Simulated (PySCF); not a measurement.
## Electronic structure of C$_{4}$H$_{11}$FO$_{2}$Si (SMILES CO[SiH](OC)[C@H](C)F) in real space

Input file:

```
{"job": {"kind": "nmr", "xc": "PBE0", "basis": "pcSseg-1"}, "charge": 0, "multiplicity": 1}
C     -1.830629     2.087930     0.407540
O     -1.489324     0.785973     0.011648
Si    -0.246911    -0.146169     0.476220
O     -0.257180    -1.460440    -0.458630
C     -1.308650    -2.363198    -0.663913
C      1.448930     0.652696     0.081999
C      2.656648    -0.187166     0.455593
F      1.518397     1.863744     0.784773
H     -0.942297     2.705954     0.537730
H     -2.383620     2.059711     1.348677
H     -2.463061     2.516823    -0.370381
H     -0.340755    -0.450127     1.906618
H     -2.234117    -1.833259    -0.890696
H     -1.036828    -3.005083    -1.502120
H     -1.460612    -2.974863     0.227670
H      1.517514     0.948555    -0.972167
H      2.618107    -1.119430    -0.098517
H      2.643105    -0.409565     1.519265
H      3.581480     0.337165     0.221557
```

Command:

```sh
OMP_NUM_THREADS=1 python probes_run.py task.json out
```

Geometry: GFN2-xTB.

These are results of PBE0/pcSseg-1, SCF density, gas phase, non-relativistic in PySCF 2.14.0, not measurements.

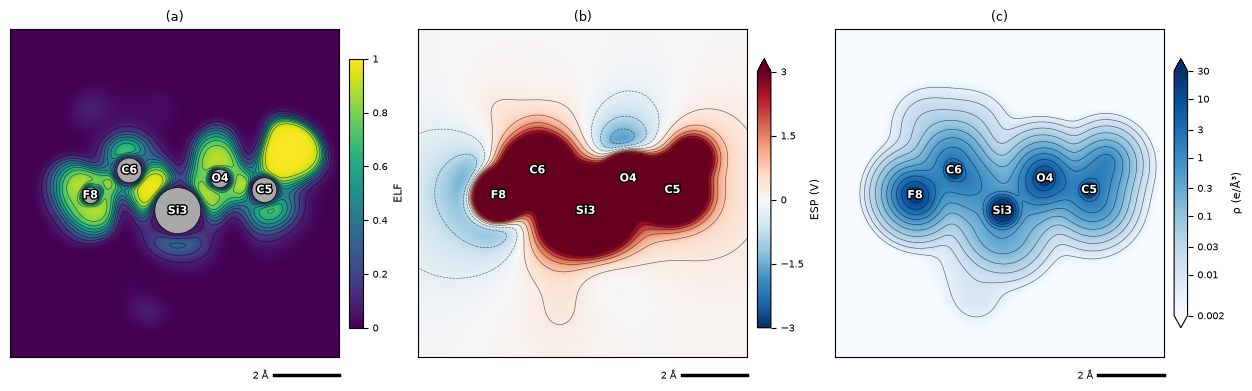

Figure 1. (a) ELF; (b) molecular electrostatic potential; (c) total electron density on the plane of atoms O4, Si3 and C6. Grey discs cover the atomic cores in the ELF map.

Interpret the plot.

The plane passes through Si, O, C and F nuclei.
C–O (1.40 Å): ρ is about 2 e/Å³ halfway, with its minimum of 1.7 e/Å³ about 0.5 Å from C; the ELF peaks at about 0.90 between the atoms, as expected for a polar covalent bond.
C–F (1.40 Å): ρ at the midpoint is about 1.9 e/Å³, with its minimum of 1.5 e/Å³ about 0.5 Å from C; the ELF peaks at about 0.85 between the atoms: a polar covalent bond.
Si–O (1.61 Å): the density is about 1.2 e/Å³ at the midpoint; the ELF peaks at about 0.85 between the atoms; a polar covalent bond.
C–Si (1.92 Å): ρ at the midpoint is about 0.97 e/Å³; the ELF peaks at about 1 between the atoms; a covalent bond.
The ELF also peaks beside F8 and O4, away from the bonds: lone-pair regions.
In this plane, outside the dense part of the molecule, the potential is most negative (−1.6 V) near O4.

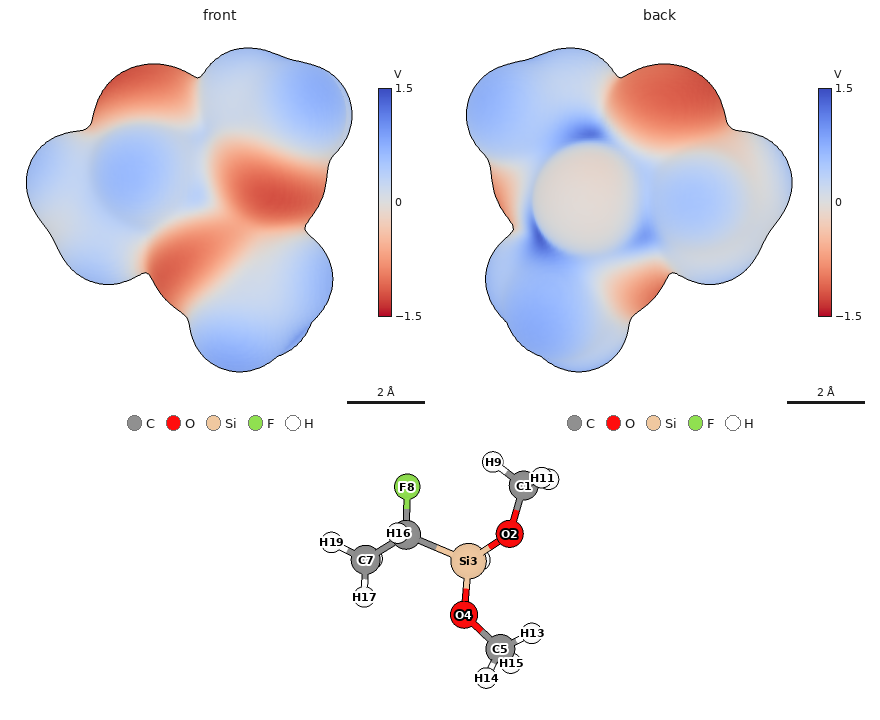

Figure 2. The electrostatic potential painted on the density surface at 0.002 e/bohr³, seen from the front and from behind; the colour scale runs from red (negative) to blue (positive). The bare structure is drawn below in the same view.

Which sites attract a positive test charge, and which a negative one?

A positive charge is drawn to the negative regions and a negative charge to the positive ones. The most negative region (about −1.2 V, or −28 kcal/mol for a unit charge) lies over O2 and F8, the most positive (about +1.1 V, or +25 kcal/mol for a unit charge) over Si3.

What dipole moment does the calculation give?

Its dipole moment is 1.44 D.

The PBE0/pcSseg-1 NMR shielding run behind this (19 atoms in its input) needed 45 s of wall time on one thread of Arm Neoverse V1, with a peak memory of 0.88 GiB. The host was shared with other jobs, which can slow a run.
